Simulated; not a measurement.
# Geometry relaxation of C4H10S

C4H10S, computed with HF/STO-3G, RHF.

The geometry comes from this level: PBE0-D4/def2-TZVP. Figures and captions count atoms from 1; the log counts them from 0 in places.

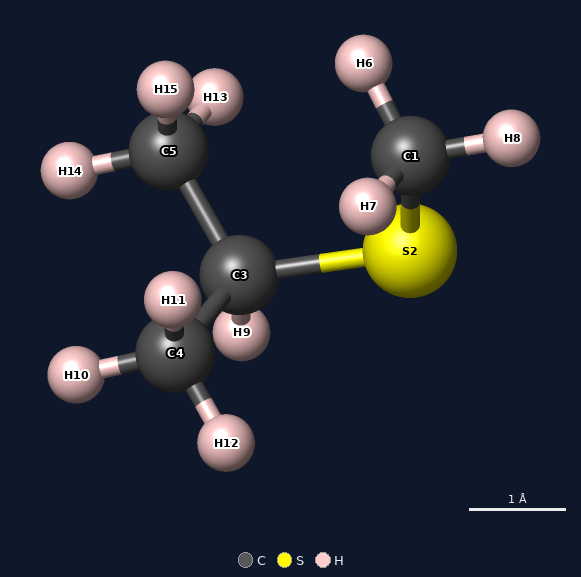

Fig. 1: The starting structure (ball-and-stick view, seen at a tilt; atoms are numbered from 1 in the order of the input). Bond lengths as drawn: C–C 1.52 Å, C–H 1.09 to 1.10 Å and C–S 1.80 to 1.82 Å.

## The input
```yaml
crystal:
  periodic: [false, false, false]
  atoms:
    - symbol: C
      position_ang: [-1.869160, -0.791070, 0.409210]
    - symbol: S
      position_ang: [-0.428270, -0.731540, 1.481200]
    - symbol: C
      position_ang: [0.807260, 0.100050, 0.436330]
    - symbol: C
      position_ang: [1.177310, -0.710950, -0.793200]
    - symbol: C
      position_ang: [0.417530, 1.526010, 0.088350]
    - symbol: H
      position_ang: [-2.222190, 0.205440, 0.140690]
    - symbol: H
      position_ang: [-1.685860, -1.376850, -0.492490]
    - symbol: H
      position_ang: [-2.650760, -1.286910, 0.985970]
    - symbol: H
      position_ang: [1.670670, 0.127880, 1.109990]
    - symbol: H
      position_ang: [2.003000, -0.232500, -1.328500]
    - symbol: H
      position_ang: [0.337080, -0.779420, -1.488800]
    - symbol: H
      position_ang: [1.479560, -1.723430, -0.522520]
    - symbol: H
      position_ang: [0.178340, 2.100250, 0.984340]
    - symbol: H
      position_ang: [1.237250, 2.025520, -0.436770]
    - symbol: H
      position_ang: [-0.451740, 1.547510, -0.573800]
basis:
  gaussian: {orbitals: STO-3G}
output: {orbitals: {seedname: orbitals}}
relax: {f_tol: 0.002}
hamiltonian: {xc: hf}
```

Run as:
```bash
dft run in.yaml --threads 1 --pin off --max-ram 3480MiB --events-out events.jsonl --progress --plain --runs-dir runs
```

## What the program printed
```
The last accepted step is kept in runs//last_step.txt (removed where the run ends without a failure and the disk answers)
Functional definition: HF
  name "HF"
  exchange = exact_x
  correlation = 0
572 factors; integrals over basis functions are off by at most 1.4e-5 eV
mean field evaluation 1: about -14927.4514 eV, gradient 1.9e1 eV
mean field evaluation 2: about -14927.6798 eV, gradient 1.9e1 eV
mean field evaluation 4: about -14929.1883 eV, gradient 1.3e0 eV
mean field evaluation 8: about -14929.1953 eV, gradient 1.6e-5 eV
mean field -14929.19525206 eV, -548.6378061411 hartree, gradient 3.0e-5 eV, S^2 0.000000; 0 other end points of the search recorded, 0 dependent functions left out
the calculation of the forces begins
reference -14929.19525206 eV, -548.6378061411 hartree; 25, 25 occupied and 14, 14 virtual orbitals, 572 factors
relax step   1: F+E_penalty+E_count = -14929.19525206 eV  Δ(F+E_penalty+E_count) = +0.000e0 eV  max|allowed force component| = 1.633e0 eV/Å  Δτ_max = 0.0000 Å  (26 SCF iters, accepted)
these checks for a lower state are left out or cut short: starts, cluster_reference, orbital_swaps, neighbouring_geometries, increment
572 factors; integrals over basis functions are off by at most 1.5e-5 eV
mean field evaluation 16: about -14929.2509 eV, gradient 6.4e-6 eV
mean field -14929.25093610 eV, -548.6398524921 hartree, gradient 6.4e-6 eV, S^2 0.000000; 0 other end points of the search recorded, 0 dependent functions left out
the calculation of the forces begins
reference -14929.25093610 eV, -548.6398524921 hartree; 25, 25 occupied and 14, 14 virtual orbitals, 572 factors
relax step   2: F+E_penalty+E_count = -14929.25093610 eV  Δ(F+E_penalty+E_count) = -5.568e-2 eV  max|allowed force component| = 2.527e-1 eV/Å  Δτ_max = 0.0369 Å  (22 SCF iters, accepted)
these checks for a lower state are left out or cut short: starts, cluster_reference, orbital_swaps, neighbouring_geometries, increment
572 factors; integrals over basis functions are off by at most 1.4e-5 eV
mean field -14929.25473561 eV, -548.6399921213 hartree, gradient 6.2e-6 eV, S^2 0.000000; 0 other end points of the search recorded, 0 dependent functions left out
the calculation of the forces begins
reference -14929.25473561 eV, -548.6399921213 hartree; 25, 25 occupied and 14, 14 virtual orbitals, 572 factors
relax step   3: F+E_penalty+E_count = -14929.25473561 eV  Δ(F+E_penalty+E_count) = -3.800e-3 eV  max|allowed force component| = 1.130e-1 eV/Å  Δτ_max = 0.0170 Å  (22 SCF iters, accepted)
these checks for a lower state are left out or cut short: starts, cluster_reference, orbital_swaps, neighbouring_geometries, increment
572 factors; integrals over basis functions are off by at most 1.4e-5 eV
mean field -14929.25523412 eV, -548.6400104414 hartree, gradient 6.3e-6 eV, S^2 0.000000; 0 other end points of the search recorded, 0 dependent functions left out
the calculation of the forces begins
reference -14929.25523412 eV, -548.6400104414 hartree; 25, 25 occupied and 14, 14 virtual orbitals, 572 factors
relax step   4: F+E_penalty+E_count = -14929.25523412 eV  Δ(F+E_penalty+E_count) = -4.985e-4 eV  max|allowed force component| = 3.446e-2 eV/Å  Δτ_max = 0.0082 Å  (23 SCF iters, accepted)
these checks for a lower state are left out or cut short: starts, cluster_reference, orbital_swaps, neighbouring_geometries, increment
572 factors; integrals over basis functions are off by at most 1.4e-5 eV
mean field evaluation 32: about -14929.0425 eV, gradient 4.7e-4 eV
mean field -14929.25531525 eV, -548.6400134227 hartree, gradient 6.3e-6 eV, S^2 0.000000; 0 other end points of the search recorded, 0 dependent functions left out
the calculation of the forces begins
reference -14929.25531525 eV, -548.6400134227 hartree; 25, 25 occupied and 14, 14 virtual orbitals, 572 factors
relax step   5: F+E_penalty+E_count = -14929.25531525 eV  Δ(F+E_penalty+E_count) = -8.113e-5 eV  max|allowed force component| = 1.040e-2 eV/Å  Δτ_max = 0.0089 Å  (23 SCF iters, accepted)
these checks for a lower state are left out or cut short: starts, cluster_reference, orbital_swaps, neighbouring_geometries, increment
572 factors; integrals over basis functions are off by at most 1.4e-5 eV
mean field -14929.25533138 eV, -548.6400140154 hartree, gradient 6.3e-6 eV, S^2 0.000000; 0 other end points of the search recorded, 0 dependent functions left out
the calculation of the forces begins
reference -14929.25533138 eV, -548.6400140154 hartree; 25, 25 occupied and 14, 14 virtual orbitals, 572 factors
relax step   6: F+E_penalty+E_count = -14929.25533138 eV  Δ(F+E_penalty+E_count) = -1.613e-5 eV  max|allowed force component| = 2.038e-3 eV/Å  Δτ_max = 0.0029 Å  (23 SCF iters, accepted)
these checks for a lower state are left out or cut short: starts, cluster_reference, orbital_swaps, neighbouring_geometries, increment
572 factors; integrals over basis functions are off by at most 1.4e-5 eV
mean field -14929.25533218 eV, -548.6400140448 hartree, gradient 6.3e-6 eV, S^2 0.000000; 0 other end points of the search recorded, 0 dependent functions left out
the calculation of the forces begins
reference -14929.25533218 eV, -548.6400140448 hartree; 25, 25 occupied and 14, 14 virtual orbitals, 572 factors
relax step   7: F+E_penalty+E_count = -14929.25533218 eV  Δ(F+E_penalty+E_count) = -8.022e-7 eV  max|allowed force component| = 4.066e-4 eV/Å  Δτ_max = 0.0007 Å  (24 SCF iters, accepted)
572 factors; integrals over basis functions are off by at most 1.4e-5 eV
mean field evaluation 64: about -14929.2564 eV, gradient 3.2e-5 eV
```

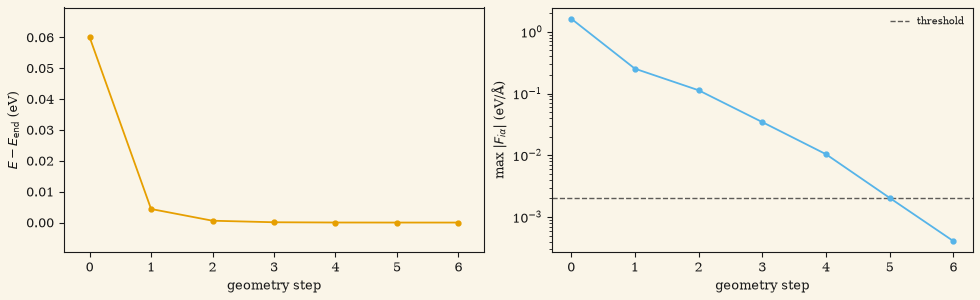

Fig. 2: Progress of the relaxation, step by step (the first geometry is step 0 here and step 1 in the log).

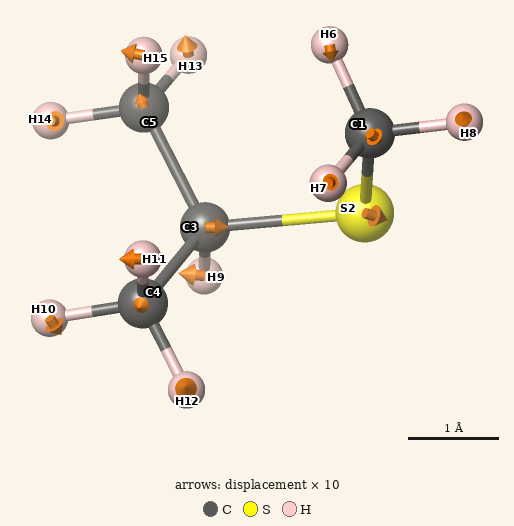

Fig. 3: The starting structure with the displacements as orange arrows, magnified 10 times (ball-and-stick view, seen at a tilt). The two geometries are laid on each other by the best rigid fit. The atom that moves furthest after the best rigid fit is S2 (0.032 Å). By element the largest moves are S 0.032 Å, H 0.030 Å, C 0.028 Å. Among the contacts that change: C3–C4 1.519 → 1.548 Å, C3–H9 1.095 → 1.090 Å, S2–C3 1.819 → 1.814 Å, C1–H6 1.091 → 1.086 Å. Among the angles that change: S2–C3–H9 101.2° → 103.7°. Over 6 geometry steps the energy falls by 0.060 eV. The largest force component goes from 1.6 to 0.00041 eV/Å. (Atoms are counted from 1 in the order of the input.)

```
mean field -14929.25533218 eV, -548.6400140448 hartree, gradient 6.3e-6 eV, S^2 0.000000; 1 other end points of the search recorded, 0 dependent functions left out
the calculation of the forces begins
reference -14929.25533218 eV, -548.6400140448 hartree; 25, 25 occupied and 14, 14 virtual orbitals, 572 factors
Total energy: -14929.25533218 eV, -548.6400140448 hartree
Atom 0 at    -1.861484    -0.797780     0.428780 Å, force    -0.000266    -0.000178     0.000181 eV/Å
Atom 1 at    -0.428623    -0.741788     1.510987 Å, force    -0.000287    -0.000170     0.000238 eV/Å
Atom 2 at     0.792997     0.087783     0.456793 Å, force    -0.000106     0.000145    -0.000407 eV/Å
Atom 3 at     1.175417    -0.719726    -0.807189 Å, force    -0.000019    -0.000130     0.000040 eV/Å
Atom 4 at     0.409661     1.540281     0.083642 Å, force    -0.000077     0.000078     0.000131 eV/Å
Atom 5 at    -2.211654     0.189519     0.142670 Å, force     0.000066     0.000084    -0.000067 eV/Å
Atom 6 at    -1.682963    -1.370084    -0.476661 Å, force     0.000129    -0.000081    -0.000024 eV/Å
Atom 7 at    -2.663843    -1.285747     0.972667 Å, force     0.000319     0.000152    -0.000103 eV/Å
Atom 8 at     1.682058     0.141184     1.085510 Å, force     0.000164     0.000046    -0.000018 eV/Å
Atom 9 at     2.014343    -0.247465    -1.310445 Å, force    -0.000079    -0.000001     0.000084 eV/Å
Atom 10 at     0.350077    -0.768801    -1.510257 Å, force     0.000048     0.000154     0.000072 eV/Å
Atom 11 at     1.462364    -1.733561    -0.544438 Å, force    -0.000037     0.000052    -0.000084 eV/Å
Atom 12 at     0.158348     2.112651     0.971603 Å, force     0.000042     0.000025    -0.000087 eV/Å
Atom 13 at     1.243339     2.029073    -0.412498 Å, force    -0.000034    -0.000115     0.000034 eV/Å
Atom 14 at    -0.440017     1.564452    -0.591162 Å, force     0.000137    -0.000061     0.000008 eV/Å
Dipole moment:    -0.000085     0.069465    -0.175675 e Å
```

## Trajectory as extended XYZ (Å, eV, eV/Å), 7 frames, from step=1 to step=7
```
15
Properties=species:S:1:pos:R:3:forces:R:3 step=1 energy=-14929.19525
C    -1.8692   -0.7911    0.4092    0.0842  -0.0590   0.2133
S    -0.4283   -0.7315    1.4812    0.0124  -0.0365   0.1017
C     0.8073    0.1001    0.4363   -0.2003  -0.7102   1.6327
C     1.1773   -0.7109   -0.7932    0.3688  -0.4408  -1.2688
C     0.4175    1.5260    0.0883   -0.2004   1.2380  -0.6080
H    -2.2222    0.2054    0.1407   -0.0158  -0.2984  -0.0963
H    -1.6859   -1.3768   -0.4925   -0.1912   0.2227   0.1122
H    -2.6508   -1.2869    0.9860    0.0582   0.1319  -0.2784
H     1.6707    0.1279    1.1100   -0.0199   0.1404  -0.3749
H     2.0030   -0.2325   -1.3285   -0.2085  -0.2097   0.1705
H     0.3371   -0.7794   -1.4888    0.2627  -0.0041   0.2110
H     1.4796   -1.7234   -0.5225   -0.0387   0.2270  -0.0560
H     0.1783    2.1002    0.9843    0.0785  -0.1162  -0.1915
H     1.2372    2.0255   -0.4368   -0.2470  -0.0970   0.2141
H    -0.4517    1.5475   -0.5738    0.2569   0.0120   0.2184
15
Properties=species:S:1:pos:R:3:forces:R:3 step=2 energy=-14929.25094
C    -1.8705   -0.7996    0.4283   -0.0475  -0.0286   0.0327
S    -0.4371   -0.7468    1.5136    0.0547   0.1065  -0.2202
C     0.7894    0.0859    0.4575    0.1402  -0.0448   0.2336
C     1.1812   -0.7129   -0.8030   -0.0185  -0.2294  -0.2116
C     0.4182    1.5359    0.0831   -0.1826   0.2527  -0.0207
H    -2.2243    0.1862    0.1422    0.0305   0.0358   0.0248
H    -1.6964   -1.3688   -0.4796    0.0491  -0.0202   0.0027
H    -2.6751   -1.2890    0.9692    0.0401   0.0112   0.0050
H     1.6778    0.1383    1.0895   -0.0536  -0.0158  -0.0060
H     2.0072   -0.2321   -1.3208   -0.0181   0.0452   0.0790
H     0.3534   -0.7838   -1.5018   -0.0050   0.0090   0.0151
H     1.4902   -1.7202   -0.5411   -0.0071  -0.0170   0.0136
H     0.1860    2.1165    0.9706   -0.0118  -0.0025   0.0191
H     1.2431    2.0228   -0.4306    0.0260  -0.0848   0.0279
H    -0.4431    1.5677   -0.5770    0.0036  -0.0173   0.0050
15
Properties=species:S:1:pos:R:3:forces:R:3 step=3 energy=-14929.25474
C    -1.8621   -0.7956    0.4252    0.0056   0.0039  -0.0044
S    -0.4299   -0.7425    1.5095    0.0201   0.0135  -0.0167
C     0.7959    0.0882    0.4573   -0.1130  -0.0524   0.0357
C     1.1764   -0.7230   -0.8053    0.0278   0.0443  -0.0164
C     0.4085    1.5407    0.0867    0.0434  -0.0003  -0.0340
H    -2.2120    0.1919    0.1400    0.0015   0.0116   0.0077
H    -1.6834   -1.3651   -0.4819    0.0090  -0.0109  -0.0012
H    -2.6663   -1.2845    0.9656    0.0113  -0.0006   0.0108
H     1.6842    0.1413    1.0873   -0.0031   0.0029  -0.0099
H     2.0059   -0.2440   -1.3173    0.0114   0.0038  -0.0100
H     0.3475   -0.7861   -1.5029   -0.0113   0.0127   0.0063
H     1.4780   -1.7321   -0.5414   -0.0082  -0.0024   0.0258
H     0.1702    2.1172    0.9754   -0.0025  -0.0190   0.0193
H     1.2364    2.0267   -0.4211    0.0092   0.0103  -0.0077
H    -0.4495    1.5669   -0.5772   -0.0013  -0.0173  -0.0054
15
Properties=species:S:1:pos:R:3:forces:R:3 step=4 energy=-14929.25523
C    -1.8622   -0.7965    0.4268   -0.0004  -0.0009   0.0020
S    -0.4302   -0.7428    1.5104    0.0187   0.0152  -0.0223
C     0.7933    0.0875    0.4571   -0.0345  -0.0188   0.0178
C     1.1763   -0.7206   -0.8064    0.0062   0.0033   0.0030
C     0.4095    1.5401    0.0845    0.0076  -0.0004   0.0016
H    -2.2122    0.1913    0.1422    0.0007   0.0000   0.0017
H    -1.6832   -1.3670   -0.4797    0.0009  -0.0009   0.0015
H    -2.6651   -1.2854    0.9690   -0.0001  -0.0003   0.0008
H     1.6816    0.1405    1.0870    0.0040   0.0033  -0.0048
H     2.0095   -0.2434   -1.3145    0.0013  -0.0008  -0.0001
H     0.3487   -0.7787   -1.5060   -0.0013   0.0045   0.0004
H     1.4725   -1.7313   -0.5417   -0.0028  -0.0004   0.0005
H     0.1664    2.1142    0.9736   -0.0023  -0.0015   0.0002
H     1.2403    2.0266   -0.4187    0.0006   0.0013   0.0006
H    -0.4453    1.5654   -0.5836    0.0012  -0.0034  -0.0027
15
Properties=species:S:1:pos:R:3:forces:R:3 step=5 energy=-14929.25532
C    -1.8630   -0.7978    0.4287    0.0074   0.0040  -0.0042
S    -0.4293   -0.7420    1.5098    0.0034  -0.0029   0.0104
C     0.7930    0.0877    0.4566   -0.0017   0.0003  -0.0022
C     1.1764   -0.7197   -0.8071   -0.0027   0.0051  -0.0015
C     0.4101    1.5403    0.0836    0.0001  -0.0033  -0.0047
H    -2.2140    0.1895    0.1437   -0.0001   0.0024  -0.0012
H    -1.6851   -1.3693   -0.4773    0.0010  -0.0008  -0.0024
H    -2.6645   -1.2865    0.9730   -0.0030  -0.0020   0.0026
H     1.6819    0.1411    1.0856   -0.0053  -0.0022   0.0010
H     2.0141   -0.2457   -1.3108    0.0013  -0.0016  -0.0016
H     0.3509   -0.7710   -1.5099    0.0007  -0.0001   0.0014
H     1.4657   -1.7327   -0.5438   -0.0001  -0.0031  -0.0004
H     0.1605    2.1130    0.9718   -0.0017   0.0020   0.0016
H     1.2437    2.0281   -0.4137   -0.0001   0.0026   0.0000
H    -0.4404    1.5651   -0.5902    0.0008  -0.0003   0.0013
15
Properties=species:S:1:pos:R:3:forces:R:3 step=6 energy=-14929.25533
C    -1.8617   -0.7976    0.4288   -0.0016  -0.0007   0.0002
S    -0.4287   -0.7420    1.5108    0.0020   0.0013  -0.0013
C     0.7930    0.0877    0.4567    0.0001  -0.0008   0.0020
C     1.1757   -0.7198   -0.8072   -0.0001  -0.0005   0.0013
C     0.4096    1.5403    0.0836   -0.0001  -0.0005   0.0012
H    -2.2121    0.1898    0.1431    0.0006  -0.0003   0.0003
H    -1.6833   -1.3695   -0.4769    0.0004   0.0002   0.0006
H    -2.6638   -1.2859    0.9727    0.0001   0.0005  -0.0011
H     1.6820    0.1411    1.0856   -0.0008   0.0003  -0.0015
H     2.0144   -0.2474   -1.3106   -0.0003   0.0006  -0.0001
H     0.3503   -0.7693   -1.5102    0.0001   0.0003  -0.0004
H     1.4631   -1.7335   -0.5443   -0.0006   0.0003   0.0000
H     0.1584    2.1126    0.9716   -0.0002  -0.0005  -0.0003
H     1.2432    2.0291   -0.4126    0.0001  -0.0005  -0.0005
H    -0.4401    1.5644   -0.5911    0.0002   0.0002  -0.0004
15
Properties=species:S:1:pos:R:3:forces:R:3 step=7 energy=-14929.25533
C    -1.8615   -0.7978    0.4288   -0.0003  -0.0002   0.0002
S    -0.4286   -0.7418    1.5110   -0.0003  -0.0002   0.0002
C     0.7930    0.0878    0.4568   -0.0001   0.0001  -0.0004
C     1.1754   -0.7197   -0.8072    0.0000  -0.0001   0.0000
C     0.4097    1.5403    0.0836   -0.0001   0.0001   0.0001
H    -2.2117    0.1895    0.1427    0.0001   0.0001  -0.0001
H    -1.6830   -1.3701   -0.4767    0.0001  -0.0001   0.0000
H    -2.6638   -1.2857    0.9727    0.0003   0.0002  -0.0001
H     1.6821    0.1412    1.0855    0.0002   0.0000   0.0000
H     2.0143   -0.2475   -1.3104   -0.0001   0.0000   0.0001
H     0.3501   -0.7688   -1.5103    0.0000   0.0002   0.0001
H     1.4624   -1.7336   -0.5444    0.0000   0.0001  -0.0001
H     0.1583    2.1127    0.9716    0.0000   0.0000  -0.0001
H     1.2433    2.0291   -0.4125    0.0000  -0.0001   0.0000
H    -0.4400    1.5645   -0.5912    0.0001  -0.0001   0.0000
```

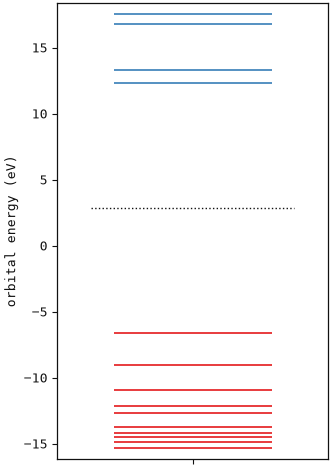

Fig. 4: Orbital energies near the frontier; the dotted line parts filled from empty levels, and levels within 0.02 eV of each other stand side by side. Highest filled −6.61 eV, lowest empty 12.35 eV, 18.96 eV apart.

## Key numbers

- outcome: converged
- total energy: −548.640014 hartree
- basis functions: 39
- largest force: 0.000 eV/Å
- SCF solution under orbital rotations: stable
- HOMO: −6.61 eV
- LUMO: 12.35 eV
- dipole moment: 0.91 D
- hardware: 1 thread of Arm Neoverse V2, 24 GiB of memory available, shared host
- wall time: 7.2 s
- peak memory: 0.093 GiB
